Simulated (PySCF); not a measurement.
# doublet GeH2O+: levels of theory compared

We compute a comparison of 6 runs (UM06-2X/cc-pVTZ, UPBE/cc-pVTZ, UPBE0/cc-pVTZ, UTPSS/cc-pVTZ, USCS-MP2/cc-pVTZ, UCCSD(T)/cc-pVTZ) of doublet GeH2O+. Input form: a Python script.

The results are computed with PySCF 2.14.0.

3 further runs of the same task are left out: 3 set aside as unsound or not needed. Runs told in other sessions of the task aren't counted.

### Step 1. The molecule

GeH2O+: 4 atoms, total charge +1, spin state doublet. As SMILES of the parent species, `[O]=[GeH2]`. The shape comes from GFN2-xTB, which is rough for such elements, and wasn't checked as a minimum. That shape belongs to the parent species and isn't relaxed for this state.

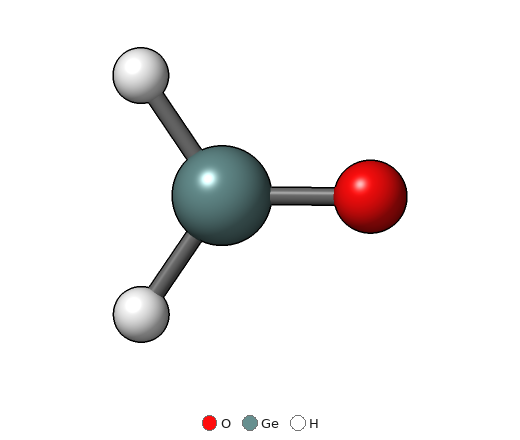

The structure, seen from a chosen angle (oxygen red, germanium teal, hydrogen white).

### Step 2. A single-point energy at UM06-2X/cc-pVTZ (run 1)

File mol.xyz:

```xyz
4
GeH2O
O     -0.057340    -0.939430     1.305970
Ge    -0.001210    -0.020580     0.028630
H     -1.112200     0.070350    -1.011580
H      1.170750     0.889670    -0.323020
```

File job.py:

```python
from pyscf import gto, dft

molecule = gto.M(
    atom='mol.xyz',
    max_memory=1860,
    verbose=3,
    spin=1,
    basis='cc-pvtz',
    charge=1,
)

mf = dft.UKS(molecule, xc='m06-2x')
mf.conv_tol = 1e-10
mf.grids.level = 5
mf.kernel()
if not mf.converged:
    mf = mf.newton().run(mf.mo_coeff, mf.mo_occ)

etot = mf.e_tot
print('E = %.10f Eh' % etot)
```

Launch:

```bash
$ OMP_NUM_THREADS=1 python job.py
```

Standard output:

```text
WARN: HOMO -0.343778066300782 >= LUMO -0.343778066300784

converged SCF energy = -2153.03925551584  <S^2> = 0.75783994  2S+1 = 2.0078246
E = -2153.0392555158 Eh
```

Wall time 70 s (1 thread of Arm Neoverse V2, shared host); peak memory 0.56 GiB.

### Step 3. A single-point energy at UPBE/cc-pVTZ (run 2)

File calc.py:

```python
from pyscf import gto, dft

mol = gto.Mole()
mol.atom = '''
O   -0.057340  -0.939430   1.305970
Ge  -0.001210  -0.020580   0.028630
H   -1.112200   0.070350  -1.011580
H    1.170750   0.889670  -0.323020
'''
mol.basis = 'cc-pvtz'
mol.charge = 1
mol.verbose = 3
mol.max_memory = 1860
mol.spin = 1
mol.build()

mf = dft.UKS(mol, xc='pbe')
mf.conv_tol = 1e-10
mf.grids.level = 5
mf.kernel()
if not mf.converged:
    mf = mf.newton().run(mf.mo_coeff, mf.mo_occ)

e_final = mf.e_tot
print('E = %.10f Eh' % e_final)
```

Launch:

```bash
$ OMP_NUM_THREADS=1 python calc.py
```

Standard output:

```text
WARN: HOMO -0.319924323684717 >= LUMO -0.319924323684718

converged SCF energy = -2152.6776475937  <S^2> = 0.75578091  2S+1 = 2.0057726
E = -2152.6776475937 Eh
```

Run time: 23 s. Hardware: 1 thread of Arm Neoverse V2, shared host; peak memory 0.52 GiB.

Runs 3 to 5 aren't shown in full; the table further down has their settings and results.

### Step 4. A single-point energy at UCCSD(T)/cc-pVTZ (run 6)

File job.py:

```python
from pyscf import gto, scf, cc

mol = gto.M(
    atom=[
    ('O', (-0.057340, -0.939430, 1.305970)),
    ('Ge', (-0.001210, -0.020580, 0.028630)),
    ('H', (-1.112200, 0.070350, -1.011580)),
    ('H', (1.170750, 0.889670, -0.323020)),
],
    verbose=4,
    max_memory=1860,
    basis='cc-pvtz',
    spin=1,
    charge=1,
)

mf = scf.UHF(mol)
mf.conv_tol = 1e-10
mf.kernel()
if not mf.converged:
    mf = mf.newton().run(mf.mo_coeff, mf.mo_occ)

mycc = cc.CCSD(mf, frozen=10)
mycc.kernel()
e_t = mycc.ccsd_t()
e_tot = mycc.e_tot + e_t
print('Final energy', e_tot)
```

Launch:

```bash
$ OMP_NUM_THREADS=1 python job.py
```

Standard output:

```text
PySCF version 2.14.0

[INPUT] num. atoms = 4
[INPUT] num. electrons = 41
[INPUT] charge = 1
[INPUT] spin (= nelec alpha-beta = 2S) = 1
[INPUT] symmetry False subgroup None
[INPUT] Mole.unit = angstrom
[INPUT] Symbol           X                Y                Z      unit          X                Y                Z       unit  Magmom
[INPUT]  1 O     -0.057340000000  -0.939430000000   1.305970000000 AA   -0.108356895983  -1.775265413200   2.467925626898 Bohr   0.0
[INPUT]  2 Ge    -0.001210000000  -0.020580000000   0.028630000000 AA   -0.002286568611  -0.038890563644   0.054102858946 Bohr   0.0
[INPUT]  3 H     -1.112200000000   0.070350000000  -1.011580000000 AA   -2.101753395741   0.132942232863  -1.911609153088 Bohr   0.0
[INPUT]  4 H      1.170750000000   0.889670000000  -0.323020000000 AA    2.212396860335   1.681232641242  -0.610419332757 Bohr   0.0

nuclear repulsion = 111.550659883294
number of shells = 31
number of NR pGTOs = 185
number of NR cGTOs = 101
basis = cc-pvtz
ecp = {}

[... 81 lines left out ...]
converged SCF energy = -2151.09428752338  <S^2> = 0.76196116  2S+1 = 2.0119256
[... 12 lines left out ...]
Init t2, MP2 energy = -0.355895424310173
[... 18 lines left out ...]
UCCSD converged
[... 2 lines left out ...]
Final energy -2151.4914373079237
```

Run time: 4.1 min. Hardware: 1 thread of Arm Neoverse V2, shared host; peak memory 3 GiB.

### Step 5. The series

| run | level | integration grid | frozen core orbitals | energy (Eh) | HOMO energy (eV) | LUMO energy (eV) | ⟨S²⟩ | wall time |
| --- | --- | --- | --- | --- | --- | --- | --- | --- |
| 1 | UM06-2X/cc-pVTZ | 5 | – | -2153.039256 | -18.39 | -11.04 | 0.758 | 70 s |
| 2 | UPBE/cc-pVTZ | 5 | – | -2152.677648 | -15.84 | -14.03 | 0.756 | 23 s |
| 3 | UPBE0/cc-pVTZ | 5 | – | -2152.726772 | -17.25 | -12.44 | 0.758 | 25 s |
| 4 | UTPSS/cc-pVTZ | 5 | – | -2153.059488 | -16.06 | -13.82 | 0.757 | 53 s |
| 5 | USCS-MP2/cc-pVTZ | – | 10 | -2151.444055 | -20.43 | -6.01 | 0.762 | 4.8 s |
| 6 | UCCSD(T)/cc-pVTZ | – | 10 | -2151.491437 | -20.43 | -6.01 | 0.762 | 4.1 min |

### Step 6. Results

| quantity | value |
| --- | --- |
| run 6: total energy | -2151.49144 Eh |
| run 6: HOMO energy (Hartree–Fock orbitals) (highest over α and β) | -20.43 eV |
| run 6: LUMO energy (Hartree–Fock orbitals) (lowest over α and β) | -6.01 eV |
| run 6: correlation energy (10 core orbitals frozen) | -397.1 mEh |
| run 6: (T) correction | -14.66 mEh |
| run 6: ⟨S²⟩ of the reference determinant | 0.762 |
| run 6: T1 diagnostic | 0.025 |

**Reading.** Totals of different functionals can't be ranked against each other. All runs together took 7 min, the longest 4.1 min.
